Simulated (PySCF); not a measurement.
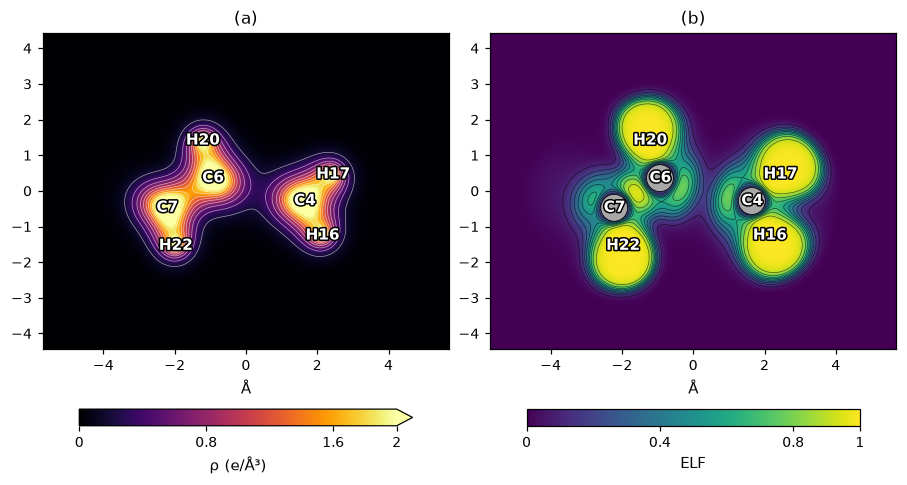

The picture shows: C6H13NSi2. (a) total electron density; (b) electron localisation function on the plane of atoms H16, C4 and H17. Grey discs cover the atomic cores in the ELF map.

Geometry: GFN2-xTB.

All numbers below come from PySCF, PBE0/pcSseg-1, SCF density, gas phase, non-relativistic.

```yaml
atoms:
  - { symbol: C, position_ang: [-3.0854, -0.7600, -0.0708] }
  - { symbol: C, position_ang: [-1.6895, -0.8933, -0.6660] }
  - { symbol: Si, position_ang: [-0.3701, 0.0202, 0.3451] }
  - { symbol: C, position_ang: [-0.3557, 1.9418, 0.2374] }
  - { symbol: Si, position_ang: [1.4327, 1.9820, -0.4457] }
  - { symbol: C, position_ang: [1.3704, 0.0586, -0.4889] }
  - { symbol: C, position_ang: [2.4868, -0.6776, 0.2543] }
  - { symbol: C, position_ang: [2.2063, -2.0874, 0.2706] }
  - { symbol: N, position_ang: [1.9410, -3.2004, 0.2515] }
  - { symbol: H, position_ang: [-3.1130, -1.1761, 0.9332] }
  - { symbol: H, position_ang: [-3.3793, 0.2856, -0.0114] }
  - { symbol: H, position_ang: [-3.8198, -1.2867, -0.6779] }
  - { symbol: H, position_ang: [-1.4257, -1.9499, -0.7278] }
  - { symbol: H, position_ang: [-1.7003, -0.5151, -1.6896] }
  - { symbol: H, position_ang: [-0.3288, -0.4669, 1.7314] }
  - { symbol: H, position_ang: [-0.4916, 2.4552, 1.1847] }
  - { symbol: H, position_ang: [-1.0936, 2.3572, -0.4438] }
  - { symbol: H, position_ang: [1.6206, 2.6189, -1.7492] }
  - { symbol: H, position_ang: [2.4281, 2.4829, 0.5052] }
  - { symbol: H, position_ang: [1.3435, -0.3253, -1.5116] }
  - { symbol: H, position_ang: [3.4565, -0.5203, -0.2295] }
  - { symbol: H, position_ang: [2.5567, -0.3240, 1.2863] }
```

Read the bonding off the picture.

Answer. The section cuts through C and H sites.
C–H (1.09 Å): ρ is about 1.9 e/Å³ halfway; the ELF climbs to about 1 towards the hydrogen, as it does in any bond to H; an ordinary covalent bond to hydrogen.
C–C (1.53 Å): ρ at the midpoint is about 1.6 e/Å³; the ELF peaks at about 0.95 between the atoms: a covalent bond.

The PBE0/pcSseg-1 NMR shielding run behind this (22 atoms in its input) took 71 s of wall time on one thread of Arm Neoverse V1, with a peak memory of 1 GiB. The host was shared with other jobs, which can slow a run.
